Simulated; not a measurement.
**Geometry relaxation, with input and output: C$_{3}$H$_{7}$B**

The run: geometry relaxation of C$_{3}$H$_{7}$B. Method and program: MP2/6-31G*, RHF.

The geometry comes from this level: PBE0-D4/def2-TZVP. Figures and captions count atoms from 1; the log counts them from 0 in places.

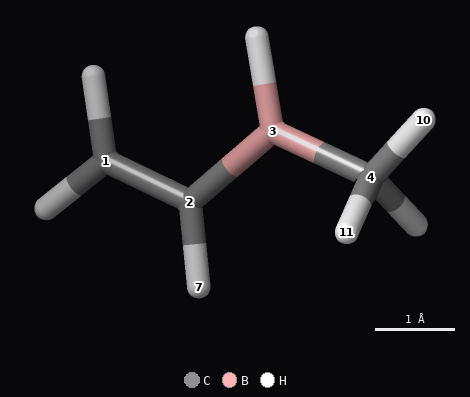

The input geometry (stick view, seen at a tilt; atoms are numbered from 1 in the order of the input). Bond lengths as drawn: B–C 1.54 to 1.56 Å, B–H 1.20 Å, C–C 1.34 Å and C–H 1.09 to 1.10 Å.

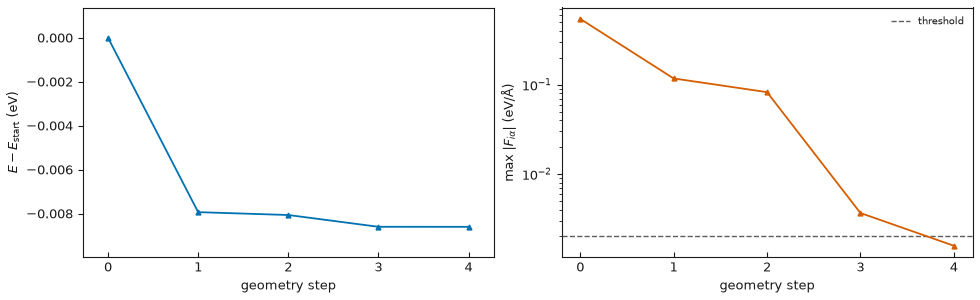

Progress of the relaxation, step by step (the first geometry is step 0 here and step 1 in the log).

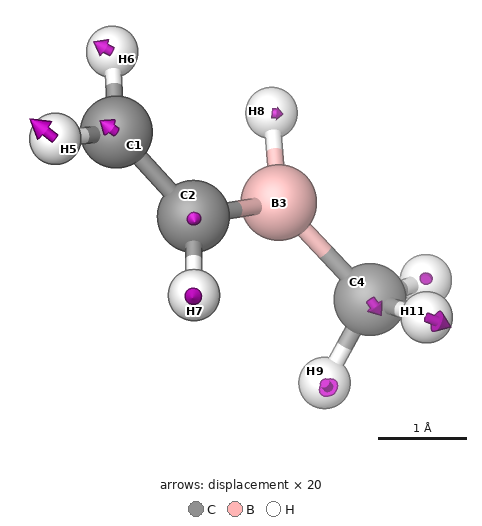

The starting structure with the displacements as pink arrows, magnified 20 times (ball-and-stick view, seen at a tilt). The two geometries are laid on each other by the best rigid fit. After 4 geometry steps the energy has fallen by 0.009 eV. Largest force component: 0.55 eV/Å at the start, 0.0016 eV/Å at the end. The atom that moves furthest after the best rigid fit is H5 (0.019 Å). By element the largest moves are H 0.019 Å, C 0.013 Å, B 0.003 Å. Distances before and after: C1–C2 1.337 → 1.351 Å, B3–C4 1.560 → 1.572 Å, C2–B3 1.544 → 1.549 Å. (Atoms are counted from 1 in the order of the input.)

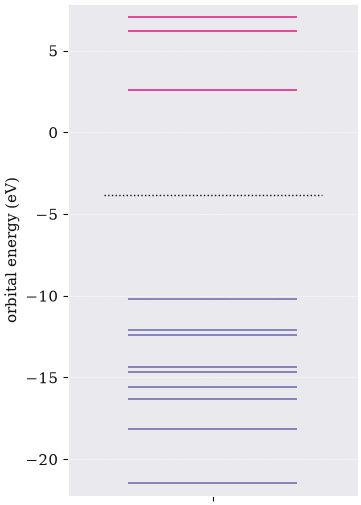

Orbital energies near the frontier (SCF reference); the dotted line parts filled from empty levels, and levels within 0.02 eV of each other stand side by side. Highest filled −10.22 eV, lowest empty 2.58 eV, 12.80 eV apart.

The input and output of the run follow.

## Input
```yaml
crystal:
  periodic: [false, false, false]
  atoms:
    - symbol: C
      position_ang: [-1.811200, 0.396800, 0.970100]
    - symbol: C
      position_ang: [-0.942800, -0.124700, 0.097600]
    - symbol: B
      position_ang: [0.556800, 0.239600, 0.148600]
    - symbol: C
      position_ang: [1.587000, -0.368900, -0.853000]
    - symbol: H
      position_ang: [-2.871700, 0.158400, 0.964800]
    - symbol: H
      position_ang: [-1.475800, 1.092700, 1.734300]
    - symbol: H
      position_ang: [-1.331100, -0.818800, -0.648500]
    - symbol: H
      position_ang: [0.894500, 1.017600, 1.001800]
    - symbol: H
      position_ang: [1.279900, -0.144300, -1.882900]
    - symbol: H
      position_ang: [2.618100, -0.040700, -0.722200]
    - symbol: H
      position_ang: [1.561700, -1.464800, -0.790200]
basis:
  gaussian:
    orbitals: "6-31G*"
correlation:
  method: mp2
relax:
  f_tol: 0.002
output: {orbitals: {seedname: orbitals}}
```

Command:
```bash
dft run input.yaml --threads 1 --pin off --max-ram 3480MiB --events-out events.jsonl --progress --plain --runs-dir runs
```

## What the program printed
```
The last accepted step is kept in runs//last_step.txt (removed where the run ends without a failure and the disk answers)
Functional definition: HF
  name "HF"
  exchange = exact_x
  correlation = 0
these checks for a lower state are left out or cut short: cluster_reference
896 factors; integrals over basis functions are off by at most 4.0e-4 eV
mean field evaluation 1: about -3871.0310 eV, gradient 2.7e1 eV
mean field evaluation 2: about -3871.0288 eV, gradient 2.7e1 eV
mean field evaluation 4: about -3873.2209 eV, gradient 2.7e0 eV
mean field evaluation 8: about -3873.2456 eV, gradient 5.0e-3 eV
mean field -3873.24562780 eV, -142.3391514415 hartree, gradient 3.2e-6 eV, S^2 0.000000; 0 other end points of the search recorded, 0 dependent functions left out; unrestricted orbitals would lower it
4 core orbitals not correlated: weight in the atoms' cores, before any rotation towards them, 1.000 or more for the frozen orbitals, at most 0.000 for the correlated occupied ones
reference -3873.24562780 eV, -142.3391514415 hartree; 11, 11 occupied and 59, 59 virtual orbitals, 896 factors
second order -12.36162024 eV of doubles, -0.00000000 eV of singles
the calculation of the forces begins
relax step   1: F+E_penalty+E_count = -3885.60724804 eV  Δ(F+E_penalty+E_count) = +0.000e0 eV  max|allowed force component| = 5.483e-1 eV/Å  Δτ_max = 0.0000 Å  (38 SCF iters, accepted)
these checks for a lower state are left out or cut short: starts, cluster_reference, orbital_swaps, neighbouring_geometries, increment
896 factors; integrals over basis functions are off by at most 4.0e-4 eV
mean field evaluation 16: about -3873.2413 eV, gradient 1.9e-6 eV
mean field -3873.24131874 eV, -142.3389930863 hartree, gradient 2.0e-6 eV, S^2 0.000000; 0 other end points of the search recorded, 0 dependent functions left out; unrestricted orbitals would lower it
4 core orbitals not correlated: weight in the atoms' cores, before any rotation towards them, 1.000 or more for the frozen orbitals, at most 0.000 for the correlated occupied ones
reference -3873.24131874 eV, -142.3389930863 hartree; 11, 11 occupied and 59, 59 virtual orbitals, 896 factors
second order -12.37386475 eV of doubles, -0.00000000 eV of singles
the calculation of the forces begins
relax step   2: F+E_penalty+E_count = -3885.61518349 eV  Δ(F+E_penalty+E_count) = -7.935e-3 eV  max|allowed force component| = 1.178e-1 eV/Å  Δτ_max = 0.0131 Å  (34 SCF iters, accepted)
these checks for a lower state are left out or cut short: starts, cluster_reference, orbital_swaps, neighbouring_geometries, increment
896 factors; integrals over basis functions are off by at most 4.0e-4 eV
mean field -3873.23852429 eV, -142.3388903922 hartree, gradient 2.0e-6 eV, S^2 0.000000; 0 other end points of the search recorded, 0 dependent functions left out; unrestricted orbitals would lower it
4 core orbitals not correlated: weight in the atoms' cores, before any rotation towards them, 1.000 or more for the frozen orbitals, at most 0.000 for the correlated occupied ones
reference -3873.23852429 eV, -142.3388903922 hartree; 11, 11 occupied and 59, 59 virtual orbitals, 896 factors
second order -12.37678869 eV of doubles, -0.00000000 eV of singles
the calculation of the forces begins
relax step   3: F+E_penalty+E_count = -3885.61531297 eV  Δ(F+E_penalty+E_count) = -1.295e-4 eV  max|allowed force component| = 8.272e-2 eV/Å  Δτ_max = 0.0097 Å  (33 SCF iters, accepted)
these checks for a lower state are left out or cut short: starts, cluster_reference, orbital_swaps, neighbouring_geometries, increment
896 factors; integrals over basis functions are off by at most 4.0e-4 eV
mean field evaluation 32: about -3873.2432 eV, gradient 4.7e-4 eV
mean field -3873.23967933 eV, -142.3389328394 hartree, gradient 2.0e-6 eV, S^2 0.000000; 0 other end points of the search recorded, 0 dependent functions left out; unrestricted orbitals would lower it
4 core orbitals not correlated: weight in the atoms' cores, before any rotation towards them, 1.000 or more for the frozen orbitals, at most 0.000 for the correlated occupied ones
reference -3873.23967933 eV, -142.3389328394 hartree; 11, 11 occupied and 59, 59 virtual orbitals, 896 factors
second order -12.37616953 eV of doubles, -0.00000000 eV of singles
the calculation of the forces begins
relax step   4: F+E_penalty+E_count = -3885.61584886 eV  Δ(F+E_penalty+E_count) = -5.359e-4 eV  max|allowed force component| = 3.658e-3 eV/Å  Δτ_max = 0.0067 Å  (34 SCF iters, accepted)
these checks for a lower state are left out or cut short: starts, cluster_reference, orbital_swaps, neighbouring_geometries, increment
896 factors; integrals over basis functions are off by at most 4.0e-4 eV
mean field -3873.23972619 eV, -142.3389345615 hartree, gradient 3.5e-6 eV, S^2 0.000000; 0 other end points of the search recorded, 0 dependent functions left out
4 core orbitals not correlated: weight in the atoms' cores, before any rotation towards them, 1.000 or more for the frozen orbitals, at most 0.000 for the correlated occupied ones
reference -3873.23972619 eV, -142.3389345615 hartree; 11, 11 occupied and 59, 59 virtual orbitals, 896 factors
second order -12.37612495 eV of doubles, -0.00000000 eV of singles
the calculation of the forces begins
relax step   5: F+E_penalty+E_count = -3885.61585114 eV  Δ(F+E_penalty+E_count) = -2.280e-6 eV  max|allowed force component| = 1.572e-3 eV/Å  Δτ_max = 0.0004 Å  (23 SCF iters, accepted)
these checks for a lower state are left out or cut short: cluster_reference
896 factors; integrals over basis functions are off by at most 4.0e-4 eV
mean field -3873.23972619 eV, -142.3389345615 hartree, gradient 3.5e-6 eV, S^2 0.000000; 1 other end points of the search recorded, 0 dependent functions left out; unrestricted orbitals would lower it
4 core orbitals not correlated: weight in the atoms' cores, before any rotation towards them, 1.000 or more for the frozen orbitals, at most 0.000 for the correlated occupied ones
reference -3873.23972619 eV, -142.3389345615 hartree; 11, 11 occupied and 59, 59 virtual orbitals, 896 factors
second order -12.37612495 eV of doubles, -0.00000000 eV of singles
the calculation of the forces begins
Total energy: -3885.61585114 eV, -142.7937487645 hartree
Atom 0 at    -1.821388     0.400973     0.976222 Å, force     0.000758    -0.000432    -0.000686 eV/Å
Atom 1 at    -0.946235    -0.131209     0.095706 Å, force    -0.000716    -0.000174     0.000623 eV/Å
Atom 2 at     0.557030     0.237563     0.150167 Å, force    -0.000645    -0.000211    -0.000001 eV/Å
Atom 3 at     1.593612    -0.373547    -0.861773 Å, force     0.000034     0.001572     0.001391 eV/Å
Atom 4 at    -2.884564     0.168659     0.974540 Å, force    -0.000495     0.000142    -0.000219 eV/Å
Atom 5 at    -1.485643     1.099236     1.738942 Å, force    -0.000111     0.000387     0.000228 eV/Å
Atom 6 at    -1.338211    -0.826519    -0.648324 Å, force     0.000268    -0.000180    -0.000009 eV/Å
Atom 7 at     0.899975     1.013250     1.002047 Å, force     0.000622     0.000383     0.000760 eV/Å
Atom 8 at     1.291459    -0.140290    -1.890945 Å, force    -0.000383    -0.000314    -0.001262 eV/Å
Atom 9 at     2.621878    -0.036121    -0.720939 Å, force     0.000825     0.000007    -0.000342 eV/Å
Atom 10 at     1.577487    -1.469094    -0.795243 Å, force    -0.000158    -0.001180    -0.000484 eV/Å
Dipole moment:    -0.156944    -0.054152    -0.024073 e Å
Checks for a lower state left out: cluster_reference
```

## Trajectory as extended XYZ (Å, eV, eV/Å), 5 frames, from step=1 to step=5
```
11
Properties=species:S:1:pos:R:3:forces:R:3 step=1 energy=-3885.60725
C    -1.8112    0.3968    0.9701   -0.4427   0.2866   0.4794
C    -0.9428   -0.1247    0.0976    0.3891  -0.3624  -0.5483
B     0.5568    0.2396    0.1486   -0.0257   0.1912   0.2345
C     1.5870   -0.3689   -0.8530    0.1022  -0.1803  -0.2416
H    -2.8717    0.1584    0.9648   -0.0550   0.0199   0.0342
H    -1.4758    1.0927    1.7343   -0.0344   0.0224   0.0329
H    -1.3311   -0.8188   -0.6485   -0.0145  -0.0260  -0.0276
H     0.8945    1.0176    1.0018    0.0192  -0.0075  -0.0120
H     1.2799   -0.1443   -1.8829    0.0100   0.0376  -0.0054
H     2.6181   -0.0407   -0.7222    0.0317   0.0254   0.0219
H     1.5617   -1.4648   -0.7902    0.0203  -0.0067   0.0322
11
Properties=species:S:1:pos:R:3:forces:R:3 step=2 energy=-3885.61518
C    -1.8191    0.3980    0.9760   -0.0882   0.0745   0.0783
C    -0.9437   -0.1282    0.0964    0.0793  -0.0821  -0.1178
B     0.5588    0.2399    0.1497   -0.0368   0.0699   0.1027
C     1.5911   -0.3721   -0.8586    0.0431  -0.0751  -0.1049
H    -2.8817    0.1645    0.9707   -0.0123  -0.0046   0.0101
H    -1.4865    1.0971    1.7391   -0.0009  -0.0022   0.0102
H    -1.3320   -0.8227   -0.6504   -0.0116  -0.0025   0.0042
H     0.9008    1.0167    1.0018    0.0034  -0.0076  -0.0105
H     1.2863   -0.1423   -1.8883    0.0058   0.0098   0.0078
H     2.6212   -0.0398   -0.7234    0.0122   0.0113   0.0100
H     1.5702   -1.4681   -0.7926    0.0059   0.0085   0.0102
11
Properties=species:S:1:pos:R:3:forces:R:3 step=3 energy=-3885.61531
C    -1.8232    0.4058    0.9720    0.0240  -0.0827   0.0570
C    -0.9458   -0.1277    0.0941   -0.0029   0.0094   0.0026
B     0.5582    0.2393    0.1507   -0.0130   0.0174  -0.0089
C     1.5934   -0.3740   -0.8612    0.0015  -0.0115  -0.0053
H    -2.8842    0.1634    0.9765   -0.0021   0.0271  -0.0249
H    -1.4875    1.0954    1.7428   -0.0041   0.0276  -0.0282
H    -1.3353   -0.8256   -0.6491   -0.0049   0.0126  -0.0016
H     0.9015    1.0163    1.0014   -0.0004  -0.0062  -0.0007
H     1.2906   -0.1415   -1.8907   -0.0002   0.0007   0.0072
H     2.6226   -0.0389   -0.7222    0.0004   0.0014   0.0029
H     1.5750   -1.4697   -0.7940    0.0016   0.0042  -0.0002
11
Properties=species:S:1:pos:R:3:forces:R:3 step=4 energy=-3885.61585
C    -1.8213    0.4010    0.9762    0.0022  -0.0020  -0.0018
C    -0.9462   -0.1311    0.0955   -0.0037   0.0002   0.0016
B     0.5570    0.2375    0.1500   -0.0028   0.0005   0.0004
C     1.5935   -0.3736   -0.8618    0.0017   0.0030   0.0032
H    -2.8844    0.1686    0.9748   -0.0012   0.0004  -0.0005
H    -1.4854    1.0991    1.7390    0.0001   0.0008   0.0006
H    -1.3383   -0.8264   -0.6485    0.0001  -0.0005   0.0001
H     0.8997    1.0133    1.0018    0.0019   0.0013   0.0018
H     1.2916   -0.1403   -1.8910   -0.0006  -0.0012  -0.0023
H     2.6217   -0.0360   -0.7206    0.0025  -0.0004  -0.0014
H     1.5775   -1.4691   -0.7950   -0.0003  -0.0022  -0.0016
11
Properties=species:S:1:pos:R:3:forces:R:3 step=5 energy=-3885.61585
C    -1.8214    0.4010    0.9762    0.0008  -0.0004  -0.0007
C    -0.9462   -0.1312    0.0957   -0.0007  -0.0002   0.0006
B     0.5570    0.2376    0.1502   -0.0006  -0.0002   0.0000
C     1.5936   -0.3735   -0.8618    0.0000   0.0016   0.0014
H    -2.8846    0.1687    0.9745   -0.0005   0.0001  -0.0002
H    -1.4856    1.0992    1.7389   -0.0001   0.0004   0.0002
H    -1.3382   -0.8265   -0.6483    0.0003  -0.0002   0.0000
H     0.9000    1.0132    1.0020    0.0006   0.0004   0.0008
H     1.2915   -0.1403   -1.8909   -0.0004  -0.0003  -0.0013
H     2.6219   -0.0361   -0.7209    0.0008   0.0000  -0.0003
H     1.5775   -1.4691   -0.7952   -0.0002  -0.0012  -0.0005
```

## Summary

- outcome: converged
- total energy: −142.793749 hartree
- SCF energy: −142.338935 hartree
- MP2 energy: −142.793749 hartree
- correlation energy: −0.454814 hartree
- basis functions: 74
- largest force: 0.002 eV/Å
- SCF solution under orbital rotations: stable within restricted orbitals
- HOMO of the SCF reference: −10.22 eV
- LUMO of the SCF reference: 2.58 eV
- hardware: 1 thread of Arm Neoverse V2, 24 GiB of memory available, shared host
- wall time: 9.9 s
- peak memory: 0.16 GiB
